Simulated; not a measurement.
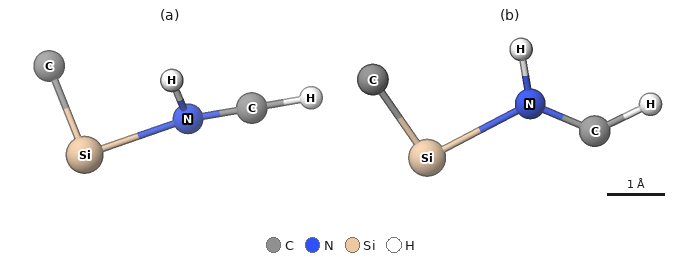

The structure of C$_{2}$H$_{2}$NSi (multiplicity 2) before (left) and after (right) a relaxation, at one scale.

A ball-and-stick model, seen face on.



Computed with an electronic-structure code, UKS PBE-D4/def2-SVP. Set-up: force threshold 0.03 eV/Å; at most 250 steps.

What changed between the two?

An H atom moves most after the best rigid fit: 0.64 Å. By element the largest moves are H 0.64 Å, C 0.52 Å, Si 0.35 Å, N 0.29 Å. Among the contacts that change: N–Si 1.945 → 2.086 Å, C–N 1.146 → 1.252 Å, C–Si 1.710 → 1.752 Å, C–H 1.069 → 1.109 Å. Among the angles between lasting bonds that change: N–C–H 179.8° → 128.9°, C–N–Si 170.3° → 127.0°, Si–N–H 84.8° → 109.9°. Over 12 accepted moves (13 points after the start) the energy falls by 41.2 kcal/mol. The largest force component goes from 9.5 to 0.012 eV/Å. The line search rejected the trial step at point 9 of the run, counted from 0. Cost: 66 s on 2 threads of Arm Neoverse V1 (shared host).
